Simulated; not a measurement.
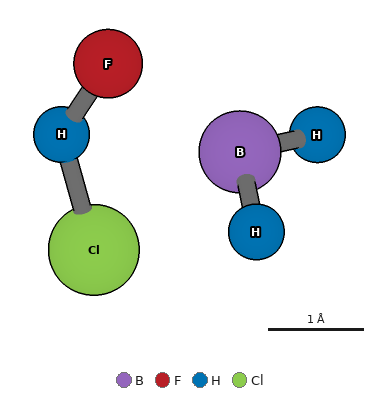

Figure 1. The input geometry (ball-and-stick view, seen at a tilt). Bond lengths as drawn: B–H 1.19 Å, Cl–H 1.38 Å and F–H 1.07 Å.

**Geometry relaxation of BH3ClF**

System: BH3ClF.
Method: RKS r2SCAN-D4/def2-SVP.

The input holds or restrains some coordinates. It belongs to a series of runs on one base structure; here: pulled along the bonds that form and break, towards end B.

Input file:
```yaml
crystal:
  periodic: [false, false, false]
  atoms:
    - { symbol: B, position_ang: [0.0, 0.0, 0.0] }
    - { symbol: F, position_ang: [0.0, 0.0, 1.67] }
    - { symbol: H, position_ang: [1.0305, 0.0, -0.595] }
    - { symbol: H, position_ang: [-1.0305, 0.0, -0.595] }
    - { symbol: Cl, position_ang: [0.0903, -2.0478, 0.6811] }
    - { symbol: H, position_ang: [0.047, -1.0669, 1.6505] }
basis:
  gaussian: { orbitals: def2-SVP }
hamiltonian:
  xc: r2scan
  dispersion: d4
relax:
  f_tol: 0.15
  max_steps: 25
  restrain:
    - { distance: [0, 4], at: 1.86, k: 30.0 }
    - { distance: [5, 1], at: 0.92, k: 30.0 }
    - { distance: [0, 1], at: 2.52, k: 30.0 }
    - { distance: [5, 4], at: 2.57, k: 30.0 }
output:
  orbitals: {}
```

Launch command:
```bash
dft run input.yaml --threads 1 --pin off --max-ram 2048MiB --backend cpu --events-out ev --progress --plain --runs-dir out
```

What the program printed:
```
The last accepted step is kept in [file] (removed where the run ends without a failure and the disk answers)
Engine: dft, aarch64-unknown-linux-gnu
Functional definition: r2SCAN
  parameter k0 = 0.174
  parameter k1 = 0.065
  parameter a1 = 4.9479
  exchange = r2scan_x(k0 = k0, k1 = k1, a1 = a1)
  correlation = r2scan_c
671 factors; their error is unknown
mean field evaluation 1: about -15953.5985 eV, gradient 2.2e1 eV
mean field evaluation 2: about -15953.2589 eV, gradient 2.8e1 eV
mean field evaluation 4: about -15954.5771 eV, gradient 1.1e0 eV
mean field evaluation 8: about -15954.5509 eV, gradient 1.3e-2 eV
mean field -15954.55088833 eV, -586.3189307632 hartree, gradient 2.0e-5 eV, S^2 0.000000; 0 other end points of the search recorded, 0 dependent functions left out
the calculation of the forces begins
reference -15954.55089532 eV, -586.3189310201 hartree; 17, 17 occupied and 44, 44 virtual orbitals, 671 factors
relax step   1: F+E_penalty+E_count = -15954.56833416 eV  Δ(F+E_penalty+E_count) = +0.000e0 eV  max|allowed force component| = 5.463e0 eV/Å  E_restraint = 33.76599975 eV  max|allowed force component, restraints' pulls added| = 3.076e1 eV/Å  Δτ_max = 0.0000 Å  (24 SCF iters, accepted)
  distance B 0 - Cl 4 = 2.1600 Å
  distance H 5 - F 1 = 1.0681 Å
  distance B 0 - F 1 = 1.6700 Å
  distance H 5 - Cl 4 = 1.3798 Å
these checks for a lower state are left out or cut short: starts, cluster_reference, orbital_swaps, neighbouring_geometries, increment
671 factors; their error is unknown
mean field evaluation 16: about -15955.2443 eV, gradient 1.1e0 eV
mean field -15955.22302673 eV, -586.3436313938 hartree, gradient 1.1e-5 eV, S^2 0.000000; 0 other end points of the search recorded, 0 dependent functions left out
[... from here on the field's lines of each further geometry are left out, up to the last ...]
relax step   2: F+E_penalty+E_count = -15955.24015793 eV  Δ(F+E_penalty+E_count) = -6.718e-1 eV  max|allowed force component| = 3.201e0 eV/Å  E_restraint = 16.55982762 eV  max|allowed force component, restraints' pulls added| = 2.110e1 eV/Å  Δτ_max = 0.1940 Å  (33 SCF iters, accepted)
relax step   3: F+E_penalty+E_count = -15955.56105644 eV  Δ(F+E_penalty+E_count) = -3.209e-1 eV  max|allowed force component| = 3.287e0 eV/Å  E_restraint = 5.38749791 eV  max|allowed force component, restraints' pulls added| = 1.269e1 eV/Å  Δτ_max = 0.1948 Å  (33 SCF iters, accepted)
relax step   4: F+E_penalty+E_count = -15955.91255058 eV  Δ(F+E_penalty+E_count) = -3.515e-1 eV  max|allowed force component| = 1.575e0 eV/Å  E_restraint = 0.37109677 eV  max|allowed force component, restraints' pulls added| = 3.581e0 eV/Å  Δτ_max = 0.1947 Å  (33 SCF iters, accepted)
relax step   5: F+E_penalty+E_count = -15955.92425536 eV  Δ(F+E_penalty+E_count) = -1.170e-2 eV  max|allowed force component| = 1.216e0 eV/Å  E_restraint = 0.04313974 eV  max|allowed force component, restraints' pulls added| = 1.120e0 eV/Å  Δτ_max = 0.2000 Å  (34 SCF iters, accepted)
relax step   6: F+E_penalty+E_count = -15955.89135525 eV  Δ(F+E_penalty+E_count) = +3.290e-2 eV  max|allowed force component| = 1.308e0 eV/Å  E_restraint = 0.08047723 eV  max|allowed force component, restraints' pulls added| = 2.448e0 eV/Å  Δτ_max = 0.1937 Å  (33 SCF iters, rejected (line search))
relax step   7: F+E_penalty+E_count = -15955.95121993 eV  Δ(F+E_penalty+E_count) = -2.696e-2 eV  max|allowed force component| = 1.024e0 eV/Å  E_restraint = 0.01999057 eV  max|allowed force component, restraints' pulls added| = 3.592e-1 eV/Å  Δτ_max = 0.0968 Å  (26 SCF iters, accepted)
relax step   8: F+E_penalty+E_count = -15955.95760142 eV  Δ(F+E_penalty+E_count) = -6.381e-3 eV  max|allowed force component| = 1.008e0 eV/Å  E_restraint = 0.01848181 eV  max|allowed force component, restraints' pulls added| = 9.666e-2 eV/Å  Δτ_max = 0.1000 Å  (26 SCF iters, accepted)
relax step   9: F+E_penalty+E_count = -15955.87938903 eV  Δ(F+E_penalty+E_count) = +7.821e-2 eV  max|allowed force component| = 1.383e0 eV/Å  E_restraint = 0.04360756 eV  max|allowed force component, restraints' pulls added| = 2.460e0 eV/Å  Δτ_max = 0.1469 Å  (28 SCF iters, rejected (line search))
relax step  10: F+E_penalty+E_count = -15955.95634239 eV  Δ(F+E_penalty+E_count) = +1.259e-3 eV  max|allowed force component| = 9.529e-1 eV/Å  E_restraint = 0.02115925 eV  max|allowed force component, restraints' pulls added| = 7.271e-1 eV/Å  Δτ_max = 0.0485 Å  (27 SCF iters, rejected (line search))
the calculation of the forces begins
reference -15955.94182039 eV, -586.3700465735 hartree; 17, 17 occupied and 44, 44 virtual orbitals, 671 factors
relax step  11: F+E_penalty+E_count = -15955.95857728 eV  Δ(F+E_penalty+E_count) = -9.759e-4 eV  max|allowed force component| = 9.908e-1 eV/Å  E_restraint = 0.01849043 eV  max|allowed force component, restraints' pulls added| = 1.312e-1 eV/Å  Δτ_max = 0.0091 Å  (29 SCF iters, accepted)
  distance B 0 - Cl 4 = 1.8265 Å
  distance H 5 - F 1 = 0.9282 Å
  distance B 0 - F 1 = 2.5140 Å
  distance H 5 - Cl 4 = 2.5680 Å
671 factors; their error is unknown
mean field evaluation 96: about -15955.9698 eV, gradient 4.2e-1 eV
```

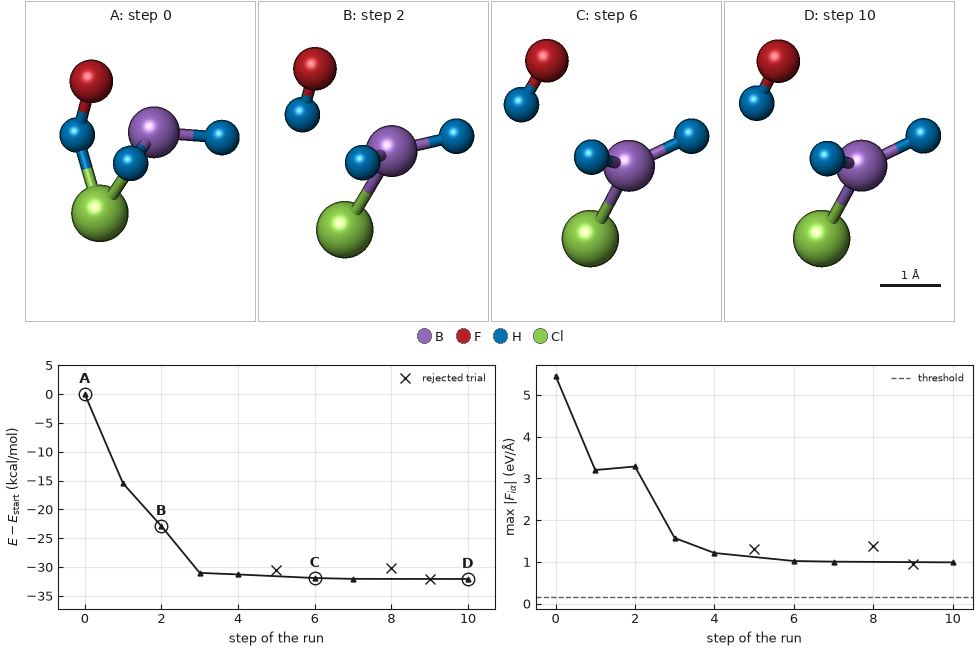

Figure 2. Frames of the restrained relaxation (ball-and-stick view, seen at a tilt) above the curves, on which the letters mark them (the first geometry is step 0 here and step 1 in the log).

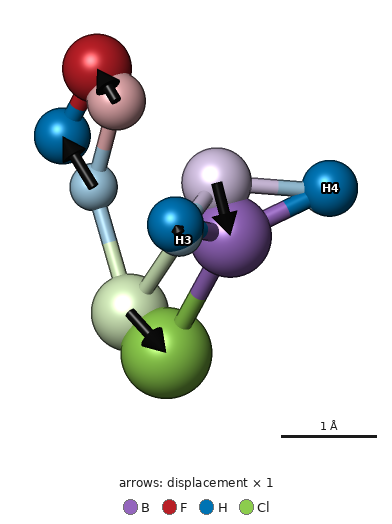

Figure 3. Start (faint) and end (solid) with the displacements as black arrows, at true length (ball-and-stick view, seen at a tilt). The two geometries are laid on each other by the best rigid fit. Over 10 geometry steps the energy falls by 32.1 kcal/mol. The largest force component goes from 5.5 to 0.99 eV/Å. The line search rejected the trial steps at points 5, 8, 9 (counted from 0) and went back. The largest move after the best rigid fit is that of H6, 0.64 Å. By element the largest moves are H 0.64 Å, Cl 0.61 Å, B 0.58 Å, F 0.42 Å. Among the contacts that change: Cl5–H6 1.380 → 2.568 Å, B1–Cl5 2.160 → 1.826 Å, F2–H6 1.068 → 0.928 Å, B1–H3 1.190 → 1.198 Å. Bonds break: Cl5–H6 (1.38 → 2.57 Å). Among the angles that change: H3–B1–Cl5 97.0° → 116.6°, H4–B1–Cl5 101.2° → 116.6°, H3–B1–H4 120.0° → 126.4°. (Atoms are counted from 1 in the order of the input.)

```
mean field -15955.94181310 eV, -586.3700463057 hartree, gradient 8.3e-6 eV, S^2 0.000000; 1 other end points of the search recorded, 0 dependent functions left out
the calculation of the forces begins
reference -15955.94182039 eV, -586.3700465735 hartree; 17, 17 occupied and 44, 44 virtual orbitals, 671 factors
Total energy: -15955.95858457 eV, -586.3706626456 hartree
Atom 0 at     0.010695    -0.444841    -0.378607 Å, force     0.010713    -0.926508     0.428059 eV/Å
Atom 1 at    -0.025990     0.168419     2.059143 Å, force    -0.001664     0.084996    -0.196684 eV/Å
Atom 2 at     1.071405     0.083525    -0.552787 Å, force     0.009398    -0.004560     0.003836 eV/Å
Atom 3 at    -1.064692     0.025880    -0.615699 Å, force    -0.009248    -0.000939     0.013559 eV/Å
Atom 4 at     0.043829    -2.208041     0.096774 Å, force    -0.007113     0.990788    -0.236276 eV/Å
Atom 5 at     0.102053    -0.739642     2.202775 Å, force    -0.002086    -0.143776    -0.012494 eV/Å
Dipole moment:     0.041729    -0.111984     0.092070 e Å
```

Trajectory as extended XYZ (Å, eV, eV/Å), 11 frames, from step=1 to step=11:
```
6
Properties=species:S:1:pos:R:3:forces:R:3 step=1 energy=-15954.56833
B     0.0000    0.0000    0.0000    0.1351  -2.9468   1.0907
F     0.0000    0.0000    1.6700   -0.2176   5.4629  -0.5720
H     1.0305    0.0000   -0.5950    0.5031   0.9693   0.5496
H    -1.0305    0.0000   -0.5950   -0.5273   0.8001   0.5915
Cl    0.0903   -2.0478    0.6811    0.0734  -3.6697  -2.8378
H     0.0470   -1.0669    1.6505    0.0333  -0.6159   1.1780
6
Properties=species:S:1:pos:R:3:forces:R:3 step=2 energy=-15955.24016
B     0.0035   -0.1206   -0.0976    0.0863  -3.2015   1.0075
F    -0.0020    0.0570    1.8196   -0.0153   0.7150  -0.9645
H     1.0490    0.0124   -0.6011    0.8122   0.9232   0.2953
H    -1.0475    0.0099   -0.5997   -0.7483   0.7219   0.3877
Cl    0.0922   -2.1215    0.5017   -0.1250   0.6203  -0.6925
H     0.0420   -0.9519    1.7888   -0.0099   0.2211  -0.0336
6
Properties=species:S:1:pos:R:3:forces:R:3 step=3 energy=-15955.56106
B     0.0072   -0.2490   -0.2130    0.0309  -3.2872   0.6041
F    -0.0028    0.0839    1.9488   -0.0706   1.8082  -0.4889
H     1.0645    0.0248   -0.6012    0.8771   0.8547   0.0985
H    -1.0610    0.0192   -0.5980   -0.7260   0.6087   0.2211
Cl    0.0921   -2.1590    0.3307   -0.1783   1.5930  -0.4743
H     0.0372   -0.8346    1.9442    0.0669  -1.5774   0.0394
6
Properties=species:S:1:pos:R:3:forces:R:3 step=4 energy=-15955.91255
B     0.0109   -0.3960   -0.3363    0.0904  -1.5749   0.2916
F    -0.0048    0.1471    2.0495   -0.0489   1.1829  -0.3325
H     1.0856    0.0474   -0.5933    0.0543   0.3235   0.0592
H    -1.0773    0.0319   -0.5868    0.0106   0.1134   0.1243
Cl    0.0880   -2.1837    0.1538   -0.1588   1.1723  -0.2383
H     0.0349   -0.7615    2.1246    0.0523  -1.2172   0.0957
6
Properties=species:S:1:pos:R:3:forces:R:3 step=5 energy=-15955.92425
B     0.0207   -0.4632   -0.3559   -0.3042  -0.9603   0.5476
F    -0.1418    0.1745    2.0500    0.1544  -0.1873  -0.2147
H     1.0839    0.0667   -0.4867    0.1067  -0.0438  -0.0540
H    -1.0503    0.0419   -0.5480    0.0637  -0.0710  -0.1185
Cl    0.0124   -2.2464    0.0837    0.0854   1.2159  -0.2600
H     0.2123   -0.6883    2.0685   -0.1061   0.0465   0.0996
6
Properties=species:S:1:pos:R:3:forces:R:3 step=6 energy=-15955.89135 accepted=F
B    -0.0075   -0.4392   -0.3619    0.1184  -0.9200   0.0080
F    -0.1950    0.1000    2.1054    1.0438  -1.3079  -0.0442
H     1.0743    0.0734   -0.5189   -0.1347  -0.0687   0.2377
H    -1.0424    0.0333   -0.7301   -0.1003   0.0742   0.1589
Cl   -0.0407   -2.1935    0.1109    0.0995   0.9186  -0.1831
H     0.3486   -0.6887    2.2061   -1.0267   1.3037  -0.1773
6
Properties=species:S:1:pos:R:3:forces:R:3 step=7 energy=-15955.95122
B    -0.0016   -0.4513   -0.3759    0.0343  -0.9174   0.5403
F    -0.0695    0.1683    2.0544    0.0110   0.0177  -0.1861
H     1.0694    0.0794   -0.4734   -0.0367  -0.0116  -0.0718
H    -1.0679    0.0255   -0.6417    0.0150  -0.0165  -0.0343
Cl    0.0157   -2.2188    0.0915   -0.0016   1.0235  -0.2586
H     0.1912   -0.7178    2.1568   -0.0219  -0.0957   0.0105
6
Properties=species:S:1:pos:R:3:forces:R:3 step=8 energy=-15955.95760
B     0.0100   -0.4446   -0.3708    0.0224  -0.9399   0.3141
F    -0.0230    0.1715    2.0671   -0.0098   0.1173  -0.2221
H     1.0691    0.0846   -0.5527    0.0169  -0.0073   0.0463
H    -1.0630    0.0226   -0.6222   -0.0332   0.0136   0.0534
Cl    0.0418   -2.2107    0.0921   -0.0012   1.0081  -0.1961
H     0.1023   -0.7381    2.1980    0.0048  -0.1919   0.0043
6
Properties=species:S:1:pos:R:3:forces:R:3 step=9 energy=-15955.87939 accepted=F
B     0.0403   -0.4955   -0.3883   -0.6639  -0.4283   0.8429
F    -0.1017    0.2205    2.0298    0.4146  -1.3827  -0.0390
H     1.0810    0.0884   -0.5064    0.1146  -0.2577  -0.1813
H    -1.0463    0.0440   -0.4778    0.3574  -0.3173  -0.2644
Cl    0.0288   -2.2703    0.0460    0.1445   1.1598  -0.3078
H     0.1352   -0.7018    2.1083   -0.3671   1.2261  -0.0505
6
Properties=species:S:1:pos:R:3:forces:R:3 step=10 energy=-15955.95634 accepted=F
B     0.0146   -0.4416   -0.3918   -0.0057  -0.9091   0.5302
F    -0.0136    0.1599    2.0505    0.0397  -0.2967  -0.0830
H     1.0724    0.0875   -0.5811    0.0114  -0.0150  -0.0137
H    -1.0648    0.0297   -0.6118    0.0044  -0.0120  -0.0098
Cl    0.0523   -2.1974    0.1094   -0.0077   0.9529  -0.2936
H     0.0764   -0.7528    2.2363   -0.0421   0.2799  -0.1301
6
Properties=species:S:1:pos:R:3:forces:R:3 step=11 energy=-15955.95858
B     0.0107   -0.4448   -0.3786    0.0107  -0.9265   0.4281
F    -0.0260    0.1684    2.0591   -0.0017   0.0850  -0.1967
H     1.0714    0.0835   -0.5528    0.0094  -0.0046   0.0038
H    -1.0647    0.0259   -0.6157   -0.0092  -0.0009   0.0136
Cl    0.0438   -2.2080    0.0968   -0.0071   0.9908  -0.2363
H     0.1021   -0.7396    2.2028   -0.0021  -0.1438  -0.0125
```

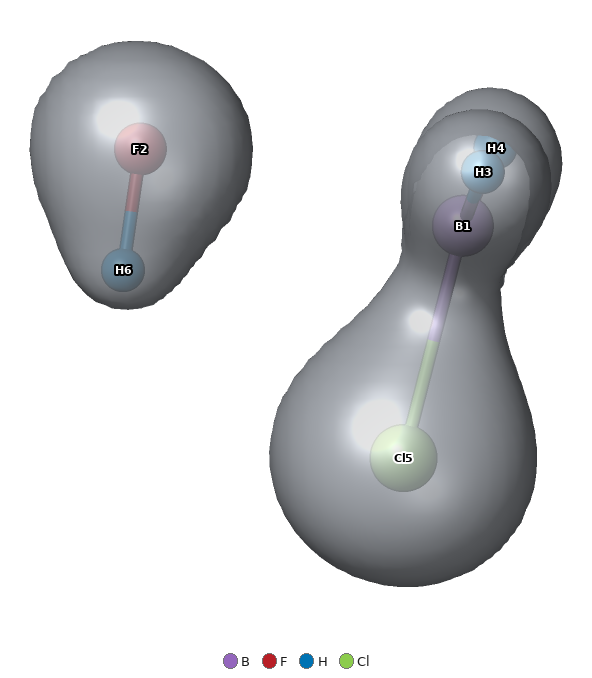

Figure 4. Isosurface of the electron density at 0.5 e/Å³ (grey), seen face on. At this value the surface falls into two separate pieces. It is pinched off along the B···F (2.51 Å) contacts. On the grid the lowest density along these lines, outside the cores, is 0.1 e/Å³ (B···F, 2.51 Å), 0.84 e/Å³ (B–Cl, 1.83 Å), 2.3 e/Å³ (F–H, 0.93 Å) and 1.2 e/Å³ (B–H, 1.20 Å).

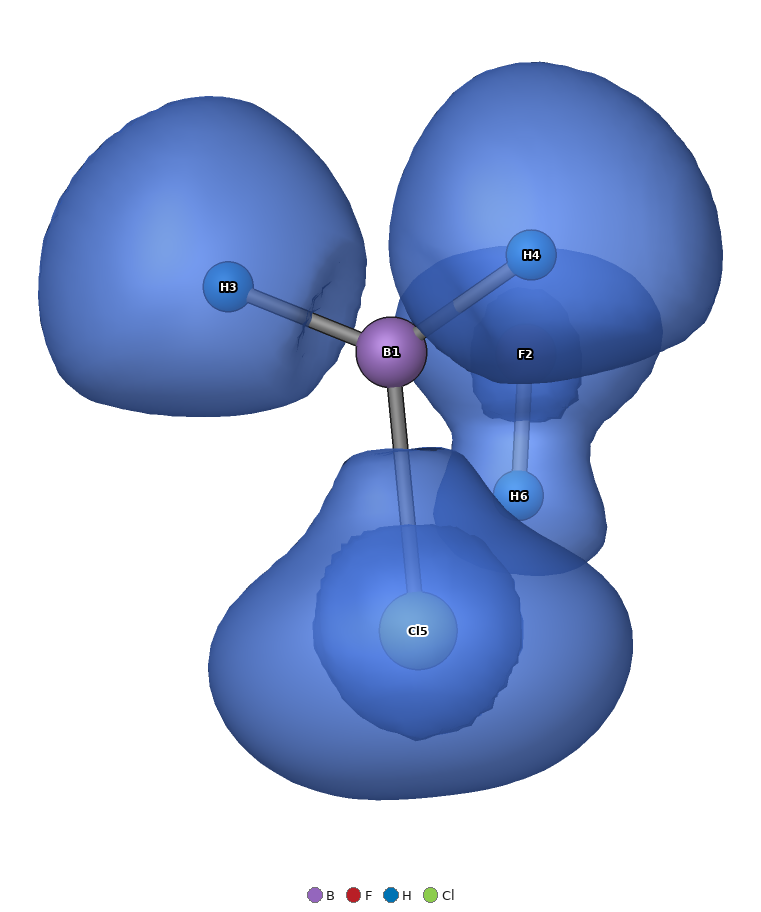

Figure 5. Isosurface of the ELF at 0.75 (blue), seen at an oblique angle. Only the valence region is drawn (cores and ρ < 0.01 e/Å³ removed). Profiles from the grid: B1···F2 (2.51 Å): the ELF is only about 0.10 between them.

Summary:

| quantity | value |
| --- | --- |
| outcome | converged under the restraints of the input |
| total energy | −15955.9586 eV |
| mean-field energy | −15955.9418 eV |
| largest force (length of the vector) at the end, held atoms and coordinates included | 1.021 eV/Å |
| hardware | 1 thread of Arm Neoverse V1, 24 GiB of memory available, shared host |
| wall time | 32 s |
| peak memory | 0.13 GiB |
